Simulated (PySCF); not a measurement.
**Ways to converge the SCF of SbP**

Do solver options change the result for SbP, or only the number of cycles?

Program: PySCF 2.14.0. Level of theory: each script names its method and basis. These are calculated values, not measurements.

1 further run of the same task is left out (for a known fault of the program).

## 1. The system as given

SbP: 2 atoms, charge 0, spin multiplicity 1.

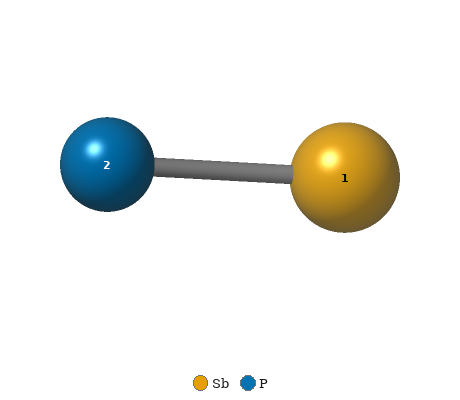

The starting geometry (antimony amber, phosphorus blue); atoms are numbered from 1 in the order of the file.

## 2. Base script

Contents of input.py:

```python
from pyscf import gto, scf
from pyscf.hessian import thermo

mol = gto.M(
    atom='Sb 0 0 0; P 0 0 2.552',
    basis='def2-svpd',
    ecp={'Sb': 'def2-svpd'},
    charge=0,
    spin=0,
    verbose=4,
)
mf = scf.RHF(mol)
mf.kernel()
hess = mf.Hessian().kernel()
print('wavenumber (cm^-1) =', thermo.harmonic_analysis(mol, hess)['freq_wavenumber'].round(1))
mf.dip_moment()
print('orbital energies (hartree):', mf.mo_energy[..., max(0, mol.nelec[1]-3):mol.nelec[0]+3].round(4))
```

The run is started by

```sh
$ OMP_NUM_THREADS=1 python input.py
```

Its log is not repeated here.

Base result: E(SCF) = -579.817074 Eh, 13 cycles, μ = 1.84 D, wavenumbers 240 cm⁻¹.

The bond length is a typed value, not an optimised one, so the wavenumber is not that of the minimum.

## 3. Second-order solver on

Edit 1 changes second-order solver: off → on.

input.py, as its differences from that of step 2:

```diff
@@ -12,2 +12,3 @@
 mf = scf.RHF(mol)
+mf = mf.newton()
 mf.kernel()
```

The run is started by

```sh
$ OMP_NUM_THREADS=1 python input.py
```

Standard output:

```text
PySCF version 2.14.0

[INPUT] verbose = 4
[INPUT] num. atoms = 2
[INPUT] num. electrons = 38
[INPUT] charge = 0
[INPUT] spin (= nelec alpha-beta = 2S) = 0
[INPUT] symmetry False subgroup None
[INPUT] Mole.unit = angstrom
[INPUT] Symbol           X                Y                Z      unit          X                Y                Z       unit  Magmom
[INPUT]  1 Sb     0.000000000000   0.000000000000   0.000000000000 AA    0.000000000000   0.000000000000   0.000000000000 Bohr   0.0
[INPUT]  2 P      0.000000000000   0.000000000000   2.552000000000 AA    0.000000000000   0.000000000000   4.822581069890 Bohr   0.0

nuclear repulsion = 71.5384552380094
number of shells = 22
number of NR pGTOs = 109
number of NR cGTOs = 56
basis = def2-svpd
ecp = {'Sb': 'def2-svpd'}

******** <class 'pyscf.soscf.newton_ah.SecondOrderRHF'> ********
method = SecondOrderRHF
initial guess = minao
damping factor = 0
level_shift factor = 0
DIIS = <class 'pyscf.scf.diis.CDIIS'>
diis_start_cycle = 1
diis_space = 8
diis_damp = 0
SCF conv_tol = 1e-09
SCF conv_tol_grad = None
SCF max_cycles = 50
direct_scf = True
direct_scf_tol = 1e-13
******** <class 'pyscf.scf.hf.RHF'> Newton solver flags ********
SCF tol = 1e-09
conv_tol_grad = None
max. SCF cycles = 50
direct_scf = True
direct_scf_tol = 1e-13
max_cycle_inner = 12
max_stepsize = 0.05
ah_start_tol = 1e+09
ah_level_shift = 0
ah_conv_tol = 1e-12
ah_lindep = 1e-14
ah_start_cycle = 1
ah_max_cycle = 40
ah_grad_trust_region = 2.5
kf_interval = 4
kf_trust_region = 5
canonicalization = True
Set conv_tol_grad to 3.16228e-05
Initial guess from minao.
Initial guess E= -577.670155092647  |g|= 2.27081
macro= 0  E= -579.329133688099  delta_E= -1.65898  |g|= 2.65761  3 KF 15 JK
macro= 1  E= -579.749300443024  delta_E= -0.420167  |g|= 0.794175  2 KF 14 JK
macro= 2  E= -579.816897443174  delta_E= -0.067597  |g|= 0.10966  3 KF 10 JK
macro= 3  E= -579.817074168956  delta_E= -0.000176726  |g|= 0.000146826  3 KF 12 JK
macro= 4  E= -579.817074168958  delta_E= -1.7053e-12  |g|= 1.1548e-05  1 KF 2 JK
Canonicalize SCF orbitals
macro X = 5  E=-579.817074168958  |g|= 1.1548e-05  total 13 KF 59 JK
converged SCF energy = -579.817074168958
wavenumber (cm^-1) = [239.7]
Dipole moment(X, Y, Z, Debye):  0.00000, -0.00000, -1.83728
orbital energies (hartree): [-0.3519 -0.2931 -0.2931 -0.0268 -0.0268  0.0689]
```

Wall time 12 s (1 thread of Arm Neoverse V2, shared host).

Result: E(SCF) = -579.817074 Eh (no change), 5 macro-iterations, μ = 1.84 D, wavenumbers 240 cm⁻¹.

## 4. DIIS space 20

Edit 2 changes DIIS space: default → 20.

input.py, as its differences from that of step 2:

```diff
@@ -12,2 +12,3 @@
 mf = scf.RHF(mol)
+mf.diis_space = 20
 mf.kernel()
```

The run is started by

```sh
$ OMP_NUM_THREADS=1 python input.py
```

Standard output, cut to the lines that bear on the results:

```text
[lines on the frontier levels of each cycle are left out]
PySCF version 2.14.0

[INPUT] verbose = 4
[INPUT] num. atoms = 2
[INPUT] num. electrons = 38
[INPUT] charge = 0
[INPUT] spin (= nelec alpha-beta = 2S) = 0
[INPUT] symmetry False subgroup None
[INPUT] Mole.unit = angstrom
[INPUT] Symbol           X                Y                Z      unit          X                Y                Z       unit  Magmom
[INPUT]  1 Sb     0.000000000000   0.000000000000   0.000000000000 AA    0.000000000000   0.000000000000   0.000000000000 Bohr   0.0
[INPUT]  2 P      0.000000000000   0.000000000000   2.552000000000 AA    0.000000000000   0.000000000000   4.822581069890 Bohr   0.0

nuclear repulsion = 71.5384552380094
number of shells = 22
number of NR pGTOs = 109
number of NR cGTOs = 56
basis = def2-svpd
ecp = {'Sb': 'def2-svpd'}

******** <class 'pyscf.scf.hf.RHF'> ********
method = RHF
initial guess = minao
damping factor = 0
level_shift factor = 0
DIIS = <class 'pyscf.scf.diis.CDIIS'>
diis_start_cycle = 1
diis_space = 20
diis_damp = 0
SCF conv_tol = 1e-09
SCF conv_tol_grad = None
SCF max_cycles = 50
direct_scf = True
direct_scf_tol = 1e-13
Set gradient conv threshold to 3.16228e-05
Initial guess from minao.
init E= -553.66344615735
cycle= 1 E= -577.670155092647  delta_E=  -24  |g|= 2.27  |ddm|= 9.54
cycle= 2 E= -575.652157803596  delta_E= 2.02  |g|= 2.91  |ddm|=   14
cycle= 3 E= -579.744242084875  delta_E= -4.09  |g|= 0.365  |ddm|=   13
cycle= 4 E= -579.747050156277  delta_E= -0.00281  |g|= 0.398  |ddm|= 0.97
cycle= 5 E= -579.81128049787  delta_E= -0.0642  |g|= 0.109  |ddm|= 0.387
cycle= 6 E= -579.816979855554  delta_E= -0.0057  |g|= 0.0105  |ddm|= 0.158
cycle= 7 E= -579.817027286963  delta_E= -4.74e-05  |g|= 0.00981  |ddm|= 0.031
cycle= 8 E= -579.817073455449  delta_E= -4.62e-05  |g|= 0.000916  |ddm|= 0.0137
cycle= 9 E= -579.817074078568  delta_E= -6.23e-07  |g|= 0.000231  |ddm|= 0.00253
cycle= 10 E= -579.817074145143  delta_E= -6.66e-08  |g|= 0.000125  |ddm|= 0.000832
cycle= 11 E= -579.81707416313  delta_E= -1.8e-08  |g|= 6.26e-05  |ddm|= 0.000426
cycle= 12 E= -579.817074168888  delta_E= -5.76e-09  |g|= 7.69e-06  |ddm|= 0.00037
cycle= 13 E= -579.817074169001  delta_E= -1.13e-10  |g|= 1.33e-06  |ddm|= 5.81e-05
Extra cycle  E= -579.817074169001  delta_E= 4.55e-13  |g|= 1.81e-06  |ddm|= 4.62e-06
converged SCF energy = -579.817074169001
wavenumber (cm^-1) = [239.7]
Dipole moment(X, Y, Z, Debye):  0.00000, -0.00000, -1.83732
orbital energies (hartree): [-0.3519 -0.2931 -0.2931 -0.0268 -0.0268  0.0689]
```

Wall time 12 s (1 thread of Arm Neoverse V2, shared host).

This run: E(SCF) = -579.817074 Eh (no change), 13 cycles, μ = 1.84 D, wavenumbers 240 cm⁻¹.

## 5. Side by side

```csv
run,E(SCF) (hartree),from base (eV),cycles,gap (eV),SCF dipole (D),after the SCF
base,-579.817074,0,13,7.25,1.84,highest mode 240 cm⁻¹
second-order solver on,-579.817074,0.0000,5 macro,7.25,1.84,highest mode 240 cm⁻¹
DIIS space 20,-579.817074,0.0000,13,7.25,1.84,highest mode 240 cm⁻¹
```

Wall time on 1 thread of Arm Neoverse V2, shared host, start-up included: base 12 s; second-order solver on 12 s; DIIS space 20 12 s.

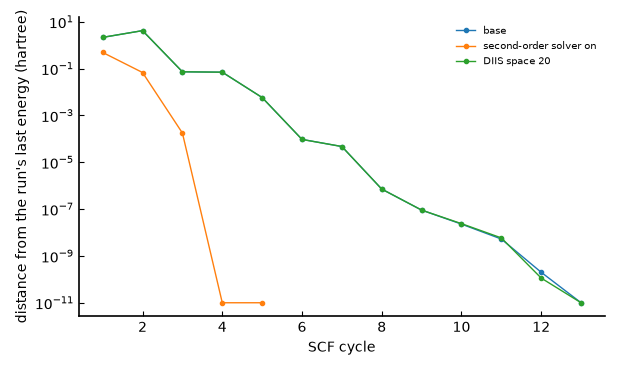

Convergence of the SCF energy, run by run.

In words: The SCF energy stays the same, to the digits that matter, with second-order solver on or DIIS space 20.
